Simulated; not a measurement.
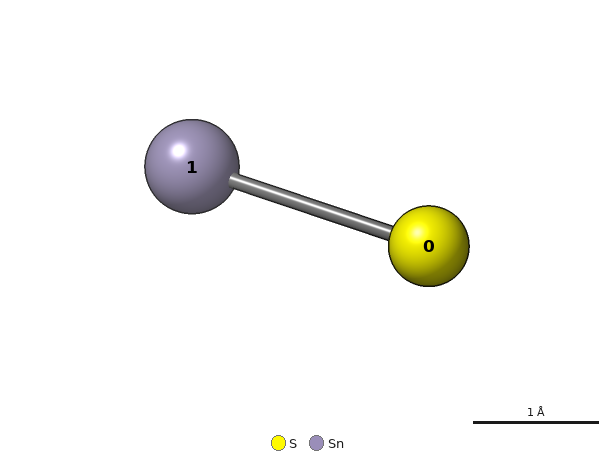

The structure as it stands in the input. Atoms are numbered from 0, in the order of the input.

Input:

```yaml
crystal:
  periodic: [false, false, false]
  atoms:
    - {symbol: S, position_ang: [-0.000000, 0.000000, 0.002789]}
    - {symbol: Sn, position_ang: [0.000000, -0.000000, 2.206237]}
basis:
  gaussian: {orbitals: def2-SVP}
magnetization: {spin_polarized: true, initial_magnetization: 0}
hamiltonian: {xc: {name: BLYP}, dispersion: d3bjatm}
md: {timestep: 0.5 fs, n_steps: 30, ensemble: nve, temperature: 1500, initial_velocities: maxwell_boltzmann, seed: 956}
```

It was started with:

```sh
dft run in.yaml --threads 2 --pin off --events-out ev --progress --plain --max-ram 32768MiB --backend cpu
```

What the program printed (its end):

```
mean field -16663.24700680 eV, -612.3630327455 hartree, gradient 2.6e-5 eV, S^2 0.000000; 2 other end points of the search recorded, 0 dependent functions left out
the calculation of the forces begins
reference -16663.24722521 eV, -612.3630407717 hartree; 19, 19 occupied and 25, 25 virtual orbitals, 496 factors
md step    30: t =    15.00 fs  T =  1818.3 K  F+E_penalty+E_count = -16663.35783899 eV  E_kin = 0.078343 eV  conserved = -16663.27949553 eV  (38 SCF iters)
Total energy: -16663.35805740 eV, -612.3671137796 hartree
Atom 0 at     0.000000     0.000000    -0.098981 Å, force    -0.000000    -0.000000     1.038394 eV/Å
Atom 1 at    -0.000000    -0.000000     2.233722 Å, force     0.000000     0.000000    -1.038394 eV/Å
Dipole moment:     0.000000    -0.000000     0.619023 e Å
```

The run converged.

Cost: the run behind this (2 atoms in its input) took 17 s of wall time on 2 threads of AMD EPYC 7R13. The host was shared, and the program was a development build.
